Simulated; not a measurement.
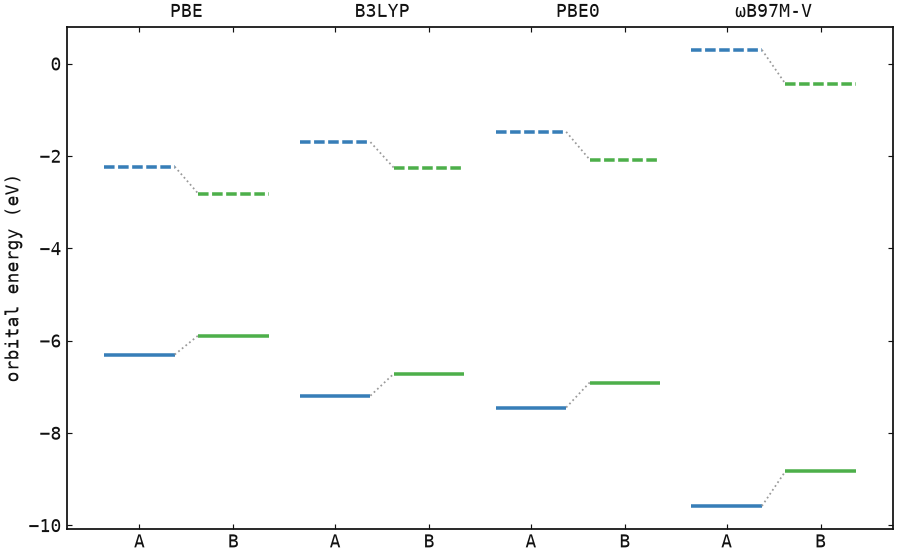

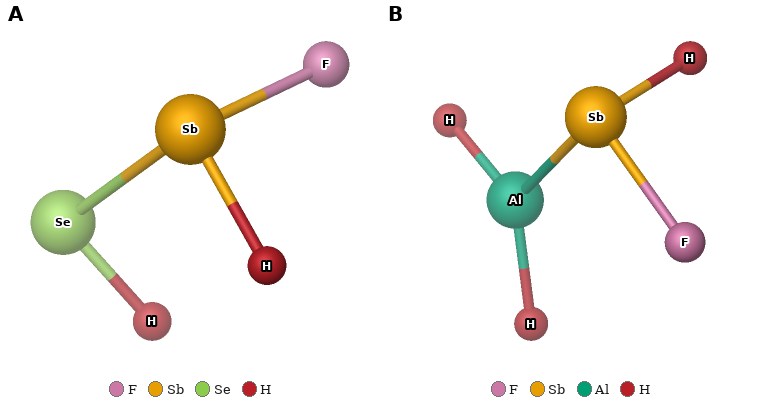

One change: A, SbH₂SeF (SMILES [F][SbH][SeH]), becomes B, AlSbH₃F (SMILES [F][SbH][AlH2]). SeH on Sb is replaced by AlH₂. HOMO (solid) and LUMO (dashed) computed in def2-TZVPP at PBE0-D4/def2-TZVP geometries, both minima by their frequencies, gas phase. Empty levels above zero depend strongly on the basis.

**What does the change do to HOMO and LUMO?**

PBE: the HOMO rises by 0.41 eV, the LUMO falls by 0.59 eV, and the separation goes from 4.07 to 3.07 eV. B3LYP: the HOMO rises by 0.48 eV, the LUMO falls by 0.56 eV, and the separation goes from 5.49 to 4.46 eV. PBE0: the HOMO rises by 0.54 eV, the LUMO falls by 0.60 eV, and the separation goes from 5.97 to 4.83 eV. ωB97M-V: the HOMO rises by 0.75 eV, the LUMO falls by 0.74 eV, and the separation goes from 9.88 to 8.39 eV.

**Do the functionals agree on the effect?**

They agree on the direction for both levels; the HOMO shift lies between 0.41 and 0.75 eV and the LUMO shift between −0.74 and −0.56 eV, while the separations themselves differ by up to 5.8 eV between functionals.

Note: core potentials past krypton; spin-orbit coupling is left out, and with Sb it can shift these values.
